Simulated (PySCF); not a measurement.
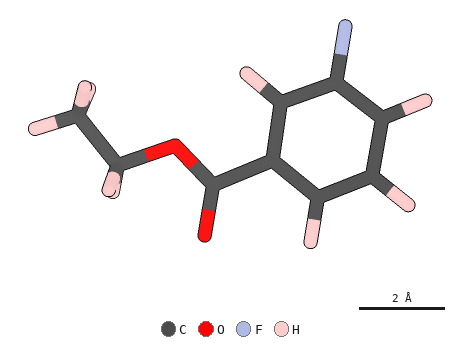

C$_{9}$H$_{9}$FO$_{2}$, before the relaxation. The picture is a stick view, seen face on.

The start comes from GFN2-xTB. Its atoms were then displaced at random by about 0.01 Å.

These are results of PySCF 2.14.0, density-fitted response routines, PBE0-D3(BJ)/def2-SVP geometry optimisation, gas phase, not measurements.

```xyz
21

C     3.6412    0.8286   -0.4578
C     2.7393   -0.3882   -0.4394
O     1.3751    0.0209   -0.2156
C     0.5178   -0.9495   -0.1567
O     0.7485   -2.1277   -0.2989
C    -0.8916   -0.4300    0.0903
C    -1.9273   -1.3492    0.1715
C    -3.2118   -0.9012    0.3957
C    -3.4875    0.4509    0.5726
C    -2.4333    1.3359    0.4809
F    -2.6891    2.6523    0.6269
C    -1.1267    0.9273    0.2500
H     3.5254    1.3903    0.4768
H     3.2838    1.5272   -1.2480
H     4.6489    0.5558   -0.6359
H     3.0455   -1.0578    0.3680
H     2.7939   -0.9153   -1.3900
H    -1.7261   -2.3908    0.0556
H    -4.0413   -1.6227    0.4645
H    -4.5085    0.8207    0.7377
H    -0.3474    1.6448    0.1748
```

> What does the optimiser find from here?

Over 13 geometry steps the energy falls by 18.6 kJ/mol. C1 moves most after the best rigid fit: 0.044 Å. Largest moves by element: C 0.044 Å, H 0.042 Å, O 0.035 Å, F 0.018 Å. Near-neighbour distances that change, for instance: C1–H15 1.059 → 1.100 Å, O3–C4 1.296 → 1.335 Å, C4–C6 1.522 → 1.490 Å, C12–H21 1.062 → 1.090 Å. Among the angles between lasting bonds that change: H13–C1–H14 104.5° → 108.3°, H13–C1–H15 112.1° → 108.3°, O3–C4–O5 126.7° → 123.4°. The run took 8.4 min on 2 threads of AMD EPYC, on a shared host.

The structure at the end:

```xyz
21

C     3.6041    0.8520   -0.4585
C     2.7453   -0.3852   -0.4363
O     1.4001    0.0177   -0.1917
C     0.4862   -0.9554   -0.1555
O     0.7514   -2.1213   -0.3088
C    -0.8867   -0.4349    0.0953
C    -1.9345   -1.3571    0.1765
C    -3.2318   -0.9096    0.4077
C    -3.4929    0.4519    0.5566
C    -2.4363    1.3523    0.4711
F    -2.6806    2.6539    0.6108
C    -1.1340    0.9329    0.2436
H     3.5560    1.3816    0.5043
H     3.2764    1.5433   -1.2489
H     4.6522    0.5805   -0.6510
H     3.0550   -1.0918    0.3505
H     2.7852   -0.9360   -1.3899
H    -1.7057   -2.4170    0.0549
H    -4.0541   -1.6254    0.4730
H    -4.5012    0.8291    0.7376
H    -0.3252    1.6607    0.1818
```
